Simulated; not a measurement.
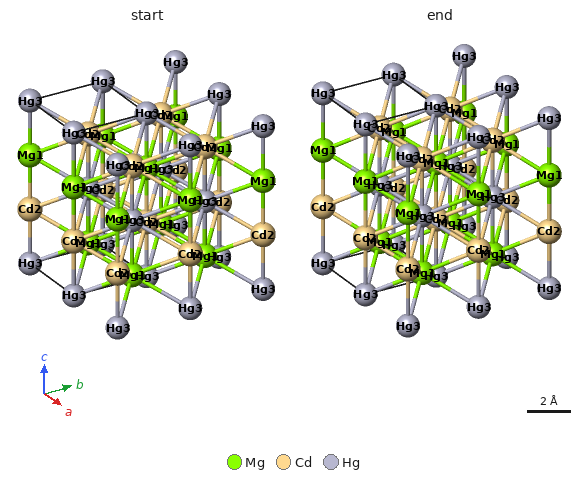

The structure of a crystal of MgCdHg (a generated structure, set up in I4mm) before (left) and after (right) a relaxation, at one scale.

A ball-and-stick model of the conventional cell (2 times the calculation's cell), repeated 2 × 2 × 1 with one cell outlined, seen from a free direction. Lengths and directions refer to the drawn axes.

Theory: DFT PBE, scalar-relativistic, plane waves, PAW.

Input
```yaml
crystal:
  lattice:
    - [-1.9974614936, 1.9974614936, 4.2661720412]
    - [1.9974614936, -1.9974614936, 4.2661720412]
    - [1.9974614936, 1.9974614936, -4.2661720412]
  atoms:
    - { symbol: Mg, position: [0.66578988, 0.66578988, 0.0] }
    - { symbol: Cd, position: [0.33421011, 0.33421011, 0.0] }
    - { symbol: Hg, position: [0.0, 0.0, 0.0] }
basis:
  ecutwfc: 420
kpoints:
  mp_grid: { grid: [14, 14, 14] }
hamiltonian:
  xc: pbe
scf:
  occupations: { method: gaussian, width: 0.1 }
output:
  forces: true
  stress: true
  eigenvalues: true
relax:
  adjacent_minimum: "off"
  f_tol: 0.005
  max_steps: 80
  cell: { stress_tol: 0.05 }
```

Question: What changed between the two?

Answer: The energy falls by 16.6 meV per atom in 3 accepted moves (4 points after the start). The largest force component goes from 0.06 to 0.0023 eV/Å. Pressure: 0.51 GPa at the start and 0.02 GPa at the end. The SCF was repeated once at an unchanged geometry on a basis and grid sized afresh for the cell, which shifted the energy by 0.1 meV per atom at most. The largest move relative to the cell is that of Hg3, 0.006 Å along +c. By element the largest moves are Hg 0.006 Å, Mg 0.004 Å, Cd 0.002 Å. The drawn cell changes as follows: a = b 3.995 → 3.876 Å (−3.0 %), c 8.532 → 8.905 Å (+4.4 %); the volume changes by −1.7 %. Among the contacts that change: Mg1–Hg3 2.852 → 2.986 Å, Mg1–Cd2 2.829 → 2.951 Å, Cd2–Hg3 2.852 → 2.968 Å, Mg1–Hg3 (another image) 3.159 → 3.109 Å. The space group stays I4mm (No. 107). The run took roughly 2.8 core-minutes on a shared host.
